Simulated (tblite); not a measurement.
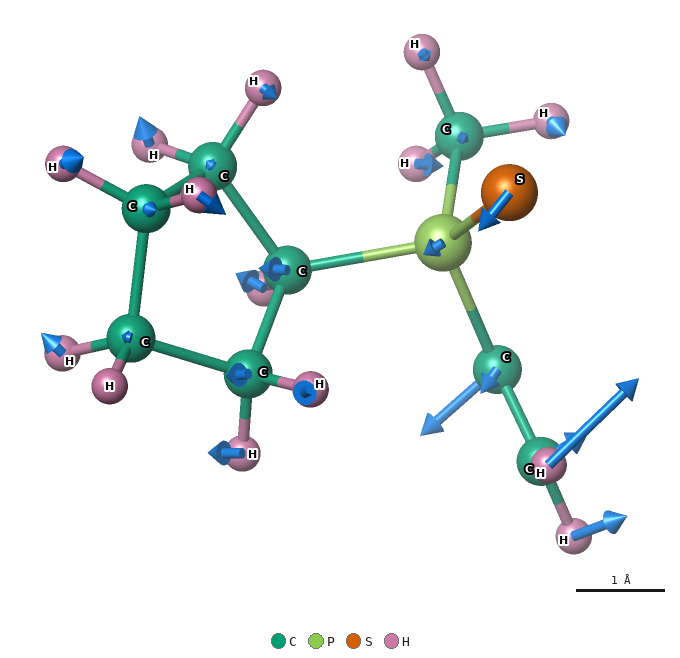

A relaxation of C8H15PS. The starting structure is drawn; blue arrows show the displacements, magnified 2 times. The two geometries are superimposed by the best rigid fit.

The picture is a ball-and-stick view, seen at a tilt.

Method: GFN2-xTB geometry optimisation, gas phase (tblite 0.8.0). 

**What happened in the run?**

After 106 geometry steps the energy has fallen by 0.194 eV. An H atom moves most after the best rigid fit: 0.72 Å. By element the largest moves are H 0.72 Å, C 0.32 Å, S 0.29 Å, P 0.14 Å. Among the contacts that change: C–P 1.816 → 1.859 Å, C–P 1.804 → 1.841 Å, C–P 1.789 → 1.820 Å, P–S 1.959 → 1.936 Å. Among the angles between lasting bonds that change: C–P–S 120.5° → 115.5°, P–C–C 114.4° → 109.6°, C–C–H 118.7° → 122.8°. Among other motions, torsion angles change about C–P by about 30°. The run took 1.3 s on 1 thread of Arm Neoverse V1, with other jobs on the host.
